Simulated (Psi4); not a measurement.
**C$_{2}$H$_{4}$P (charge +1): excited-state calculation**

C$_{2}$H$_{4}$P, charge +1, computed with TDA (PBE)/heavy-aug-cc-pVDZ, RKS (Psi4 1.11).

The geometry comes from this level: GFN2-xTB.

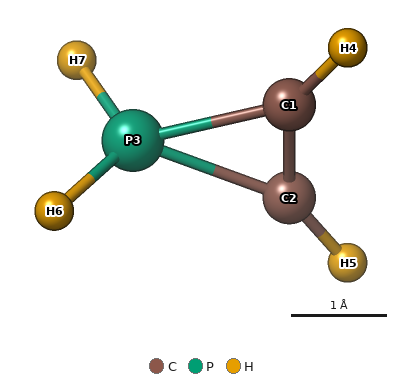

Figure 1. The structure (ball-and-stick view, seen at a tilt; atoms are numbered from 1 in the order of the input).

### The input (calc.dat)
```python
memory 1.6 GB

molecule {
  1 1
  C     -0.778470    -0.566580    -0.234630
  C     -0.248980     0.502140    -0.818500
  P      0.641320     0.041450     0.655330
  H     -1.561160    -1.297370    -0.289630
  H     -0.328630     1.179530    -1.645860
  H      0.433780     0.766330     1.810910
  H      1.842140    -0.625510     0.522380
  symmetry c1
}

set basis heavy-aug-cc-pVDZ
set puream true
set scf_type pk
set dft_radial_points 99
set dft_spherical_points 590
set save_jk true

from psi4.driver.procrouting.response.scf_response import tdscf_excitations
e_tot, wfn = energy("pbe", return_wfn=True)
states = tdscf_excitations(wfn, states=4, tda=True)
print_variables()
```

Hardware: 1 thread of Intel Xeon (Sapphire Rapids), 16 GiB of memory available, shared host.

Launched with:
```bash
psi4 calc.dat calc.out -n 1
```

### Log
```
Psi4 1.11 release

   => Loading Basis Set <=

    Name: HEAVY-AUG-CC-PVDZ
    Role: ORBITAL
    Keyword: BASIS

         ---------------------------------------------------------
                                   SCF
                              RKS Reference
                        1 Threads,   1525 MiB Core
         ---------------------------------------------------------

  ==> Geometry <==

    Molecular point group: c1
    Full point group: C1

    Geometry (in Angstrom), charge = 1, multiplicity = 1:

       Center              X                  Y                   Z               Mass
    ------------   -----------------  -----------------  -----------------  -----------------
         C           -0.912760927572    -0.575625702772    -0.371251977125    12.000000000000
         C           -0.383270927572     0.493094297228    -0.955121977125    12.000000000000
         P            0.507029072428     0.032404297228     0.518708022875    30.973761998420
         H           -1.695450927572    -1.306415702772    -0.426251977125     1.007825032230
         H           -0.462920927572     1.170484297228    -1.782481977125     1.007825032230
         H            0.299489072428     0.757284297228     1.674288022875     1.007825032230
         H            1.707849072428    -0.634555702772     0.385758022875     1.007825032230

  Running in c1 symmetry.

  Rotational constants: A =      0.92742  B =      0.34539  C =      0.27473 [cm^-1]
  Rotational constants: A =  27803.48327  B =  10354.51232  C =   8236.31524 [MHz]
  Nuclear repulsion =   99.413318340834124

  Charge       = 1
  Multiplicity = 1
  Electrons    = 30
  Nalpha       = 15
  Nbeta        = 15

  ==> Algorithm <==

  SCF Algorithm Type is PK.
  DIIS enabled.
  MOM disabled.
  Fractional occupation disabled.
  Guess Type is SAD.
  Energy threshold   = 1.00e-06
  Density threshold  = 1.00e-06
  Integral threshold = 1.00e-12

  ==> Primary Basis <==

  Basis Set: HEAVY-AUG-CC-PVDZ
    Blend: HEAVY-AUG-CC-PVDZ
    Number of shells: 41
    Number of basis functions: 93
    Number of Cartesian functions: 99
    Spherical Harmonics?: true
    Max angular momentum: 2

  ==> DFT Potential <==

   => LibXC <=

    Version 7.1.2

   => Composite Functional: PBE <=

    PBE GGA Exchange-Correlation Functional

    Deriv               =              1
    GGA                 =           TRUE
    Meta                =          FALSE

    Exchange Hybrid     =          FALSE
    MP2 Hybrid          =          FALSE

   => Exchange Functionals <=

    1.0000     XC_GGA_X_PBE

   => Correlation Functionals <=

    1.0000     XC_GGA_C_PBE

   => LibXC Density Thresholds  <==

    XC_GGA_C_PBE:  1.00E-12
    XC_GGA_X_PBE:  1.00E-15

   => Molecular Quadrature <=

    Radial Scheme          =       TREUTLER
    Pruning Scheme         =           NONE
    Nuclear Scheme         =       TREUTLER

    Blocking Scheme        =         OCTREE
    BS radius alpha        =              1
    Pruning alpha          =              1
    Radial Points          =             99
    Spherical Points       =            590
    Total Points           =         393490
    Total Blocks           =           2878
    Max Points             =            256
    Max Functions          =             93
    Weights Tolerance      =       1.00E-15

  ==> Integral Setup <==

  Using in-core PK algorithm.
   Calculation information:
      Number of atoms:                   7
      Number of AO shells:              41
      Number of primitives:            123
      Number of atomic orbitals:        99
      Number of basis functions:        93

      Integral cutoff                 1.00e-12
      Number of threads:                 1

  Performing in-core PK
  Using 19110012 doubles for integral storage.
  We computed 371079 shell quartets total.
  Whereas there are 371091 unique shell quartets.

  ==> DiskJK: Disk-Based J/K Matrices <==

    J tasked:                  Yes
    K tasked:                   No
    wK tasked:                  No
    Memory [MiB]:              570
    Schwarz Cutoff:          1E-12

  Cached 50.0% of DFT collocation blocks in 0.503 [GiB].

  Minimum eigenvalue in the overlap matrix is 1.7326440768E-04.
  Reciprocal condition number of the overlap matrix is 2.4246793646E-05.
    Using symmetric orthogonalization.

  ==> Pre-Iterations <==

  SCF Guess: Superposition of Atomic Densities via on-the-fly atomic UHF (no occupation information).

   -------------------------
    Irrep   Nso     Nmo
   -------------------------
     A         93      93
   -------------------------
    Total      93      93
   -------------------------

  ==> Iterations <==

                        Total Energy        Delta E     RMS |[F,P]|

   @RKS iter SAD:  -419.45649886624187   -4.19456e+02   0.00000e+00
   @RKS iter   1:  -418.99255254434757    4.63946e-01   8.16830e-03 ADIIS/DIIS
   @RKS iter   2:  -417.84529416664981    1.14726e+00   1.59997e-02 ADIIS/DIIS
   @RKS iter   3:  -419.32933841248035   -1.48404e+00   1.31592e-03 ADIIS/DIIS
   @RKS iter   4:  -419.33276510613615   -3.42669e-03   1.04204e-03 ADIIS/DIIS
   @RKS iter   5:  -419.33935695012843   -6.59184e-03   1.16972e-04 ADIIS/DIIS
   @RKS iter   6:  -419.33945276716798   -9.58170e-05   1.93293e-05 DIIS
   @RKS iter   7:  -419.33945272860757    3.85604e-08   1.93046e-05 DIIS
   @RKS iter   8:  -419.33945444805914   -1.71945e-06   3.31492e-06 DIIS
   @RKS iter   9:  -419.33945451066575   -6.26066e-08   3.70389e-07 DIIS
  Energy and wave function converged.

  ==> Post-Iterations <==

   Electrons on quadrature grid:
      Ntotal   =   30.0000004423 ; deviation = 4.423e-07

    Orbital Energies [Eh]
    ---------------------

    Doubly Occupied:

       1A    -76.628622     2A    -10.178270     3A    -10.177610
       4A     -6.613894     5A     -4.832611     6A     -4.829855
       7A     -4.829093     8A     -1.030429     9A     -0.808274
      10A     -0.747382    11A     -0.692169    12A     -0.646949
      13A     -0.573958    14A     -0.519565    15A     -0.511796

    Virtual:

      16A     -0.288151    17A     -0.273575    18A     -0.233790
      19A     -0.208712    20A     -0.154643    21A     -0.142301
      22A     -0.131674    23A     -0.124963    24A     -0.104247
      25A     -0.086647    26A     -0.082503    27A     -0.077849
      28A     -0.071433    29A     -0.066595    30A     -0.024424
      31A     -0.019901    32A     -0.000817    33A      0.010419
      34A      0.023438    35A      0.034773    36A      0.069317
      37A      0.087760    38A      0.105869    39A      0.113317
      40A      0.158358    41A      0.160592    42A      0.175563
      43A      0.188309    44A      0.203992    45A      0.244711
      46A      0.254682    47A      0.261628    48A      0.298289
      49A      0.301154    50A      0.304333    51A      0.310481
      52A      0.369310    53A      0.413802    54A      0.420625
      55A      0.423444    56A      0.440106    57A      0.499151
      58A      0.499783    59A      0.501098    60A      0.525853
      61A      0.605340    62A      0.606258    63A      0.612062
      64A      0.672489    65A      0.713929    66A      0.835049
      67A      0.888210    68A      0.988623    69A      1.035059
      70A      1.054169    71A      1.103479    72A      1.114290
      73A      1.153554    74A      1.178676    75A      1.208587
      76A      1.303322    77A      1.307288    78A      1.325299
      79A      1.355514    80A      1.403576    81A      1.455387
      82A      1.498374    83A      1.525724    84A      1.728096
      85A      1.731091    86A      1.891333    87A      1.904600
      88A      1.921587    89A      1.999582    90A      2.069985
      91A      2.089067    92A      2.472905    93A      3.070908

    Final Occupation by Irrep:
              A
    DOCC [    15 ]
    NA   [    15 ]
    NB   [    15 ]

  @RKS Final Energy:  -419.33945451066575

   => Energetics <=

    Nuclear Repulsion Energy =             99.4133183408341239
    One-Electron Energy =                -765.3852359781232053
    Two-Electron Energy =                 281.6380516917755017
    DFT Exchange-Correlation Energy =     -35.0055885651522232
    Empirical Dispersion Energy =           0.0000000000000000
    VV10 Nonlocal Energy =                  0.0000000000000000
    Total Energy =                       -419.3394545106657461

Computation Completed

Properties will be evaluated at   0.000000,   0.000000,   0.000000 [a0]

Properties computed using the SCF density matrix

 Multipole Moments:

 ------------------------------------------------------------------------------------
     Multipole            Electronic (a.u.)      Nuclear  (a.u.)        Total (a.u.)
 ------------------------------------------------------------------------------------

 L = 1.  Multiply by 2.5417464519 to convert [e a0] to [Debye]
 Dipole X            :          0.7684088           -0.6080926            0.1603162
 Dipole Y            :          0.0522415           -0.0421915            0.0100499
 Dipole Z            :          0.7813539           -0.6166390            0.1647149
 Magnitude           :                                                    0.2300723

 ------------------------------------------------------------------------------------

	total time  =         16 seconds =       0.27 minutes

******************************************************************************************
**********                               WARNING                                **********
**********       The names of excited state variables changed between 1.5       **********
**********     and 1.6. For a quick solution, remove the symmetry specifier     **********
**********   from the variable name. For full details, see 'Notes on Psivars'   **********
**********                        in the documentation.                         **********
******************************************************************************************

         ---------------------------------------------------------
                         TDSCF excitation energies
         ---------------------------------------------------------

  ==> Options <==

     Residual threshold  : 1.0000e-04
     Initial guess       : denominators
     Reference           : RHF
     Solver type         : TDA (Davidson)

  ==> Requested Excitations <==

      4 singlet states with A symmetry

  ==> Seeking the lowest 4 singlet states with A symmetry

                         Generalized Davidson Solver

  ==> Options <==

    Max number of iterations        = 60
    Eigenvector tolerance           = 1.0000e-04
    Max number of expansion vectors = 800

  => Iterations <=
                           Max[D[value]]     Max[|R|]   # vectors
  DavidsonSolver iter   1:   2.93020e-01  6.18650e-02     16
  DavidsonSolver iter   2:   8.89433e-03  1.53423e-02     20
  DavidsonSolver iter   3:   1.79119e-03  2.66695e-02     24
  DavidsonSolver iter   4:   1.02906e-03  4.48011e-03     27
  DavidsonSolver iter   5:   2.48853e-05  9.44998e-04     29
  DavidsonSolver iter   6:   1.21035e-06  1.97639e-04     30
  DavidsonSolver iter   7:   8.54489e-08  9.59466e-05     31      Converged

******************************************************************************************
**********                               WARNING                                **********
**********  Length-gauge rotatory strengths are **NOT** gauge-origin invariant  **********
******************************************************************************************

                                    Excitation Energy         Total Energy        Oscillator Strength             Rotatory Strength
     #   Sym: GS->ES (Trans)        au              eV              au          au (length)    au (velocity)    au (length)    au (velocity)
    ---- -------------------- --------------- --------------- --------------- --------------- --------------- --------------- ---------------
     1        A->A (1 A)       0.24004         6.53192        -419.09941       0.0042          0.0006          0.0025         -0.0019
     2        A->A (1 A)       0.24470         6.65857        -419.09476       0.0000          0.0000         -0.0020         -0.0006
     3        A->A (1 A)       0.27429         7.46374        -419.06517       0.0394          0.0042         -0.0053          0.0013
     4        A->A (1 A)       0.28920         7.86949        -419.05026       0.0193          0.0104          0.0021          0.0005

Contributing excitations
Only contributions with abs(coeff) > 1.00e-01 will be printed:

Excited State    1 (1 A):   0.24004 au   189.81 nm f = 0.0042
  Sums of squares: Xssq =  1.000000e+00
     14a  ->  16a     0.995011 (99.005%)

Excited State    2 (1 A):   0.24470 au   186.20 nm f = 0.0000
  Sums of squares: Xssq =  1.000000e+00
     15a  ->  17a     0.993262 (98.657%)

Excited State    3 (1 A):   0.27429 au   166.12 nm f = 0.0394
  Sums of squares: Xssq =  1.000000e+00
     12a  ->  16a     0.190596 ( 3.633%)
     13a  ->  17a     0.442869 (19.613%)
     14a  ->  18a     0.250420 ( 6.271%)
     14a  ->  19a     0.127189 ( 1.618%)
     15a  ->  16a    -0.808337 (65.341%)

Excited State    4 (1 A):   0.28920 au   157.55 nm f = 0.0193
  Sums of squares: Xssq =  1.000000e+00
     12a  ->  18a    -0.120887 ( 1.461%)
     15a  ->  18a    -0.985768 (97.174%)

******************************************************************************************
**********                               WARNING                                **********
**********       The names of excited state variables changed between 1.5       **********
**********     and 1.6. For a quick solution, remove the symmetry specifier     **********
**********   from the variable name. For full details, see 'Notes on Psivars'   **********
**********                        in the documentation.                         **********
******************************************************************************************

  Variable Map:
  ----------------------------------------------------------------------------
  "CURRENT ENERGY"              =>    -419.339454510666
  "CURRENT REFERENCE ENERGY"    =>    -419.339454510666
  "DD SOLVATION ENERGY"         =>       0.000000000000
  "DFT FUNCTIONAL TOTAL ENERGY" =>    -419.339454510666
  "DFT TOTAL ENERGY"            =>    -419.339454510666
  "DFT VV10 ENERGY"             =>       0.000000000000
  "DFT XC ENERGY"               =>     -35.005588565152
  "GRID ELECTRONS ALPHA"        =>      15.000000221152
  "GRID ELECTRONS BETA"         =>      15.000000221152
  "GRID ELECTRONS TOTAL"        =>      30.000000442303
  "NUCLEAR REPULSION ENERGY"    =>      99.413318340834
  "ONE-ELECTRON ENERGY"         =>    -765.385235978123
  "PCM POLARIZATION ENERGY"     =>       0.000000000000
  "PE ENERGY"                   =>       0.000000000000
  "SCF ITERATION ENERGY"        =>    -419.339454510666
  "SCF ITERATIONS"              =>       9.000000000000
  "SCF TOTAL ENERGY"            =>    -419.339454510666
  "TWO-ELECTRON ENERGY"         =>     281.638051691776
  "XC GRID RADIAL POINTS"       =>      99.000000000000
  "XC GRID SPHERICAL POINTS"    =>     590.000000000000
  "XC GRID TOTAL POINTS"        =>  393490.000000000000

  Array Variable Map:
  ----------------------------------------------------------------------------
  "CURRENT DIPOLE"              =>       0.160316158375 ... 0.164714936623 1 by 3
  "SCF DIPOLE"                  =>       0.160316158375 ... 0.164714936623 1 by 3
  "SCF TOTAL ENERGIES"          =>    -419.456498866242 ... -419.339454510666 1 by 10

    Psi4 run time: 0:00:44.26
```

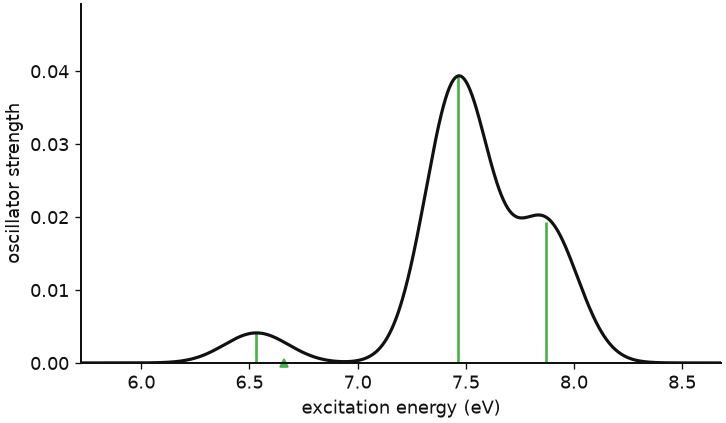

Figure 2. Computed excitations as sticks (degenerate states added up, dark ones marked on the axis), with a Gaussian envelope of 0.35 eV full width at half maximum, scaled to the tallest. Of the 4 states the lowest lies at 6.53 eV (f = 0.004); the strongest line is at 7.46 eV, or 166 nm (f = 0.039).

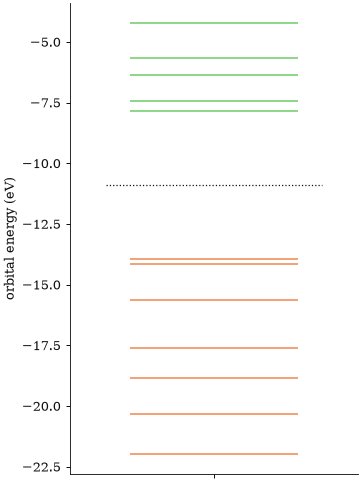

Figure 3. Orbital energies near the frontier; the dotted line parts filled from empty levels, and levels within 0.02 eV of each other stand side by side. Highest filled −13.93 eV, lowest empty −7.84 eV, 6.09 eV apart.

### Key numbers

| quantity | value |
| --- | --- |
| outcome | converged |
| total energy | −419.339455 hartree |
| basis functions | 93 |
| HOMO | −13.93 eV |
| LUMO | −7.84 eV |
| lowest excitation | 6.53 eV |
| wall time | 46 s |
| peak memory | 0.99 GiB |
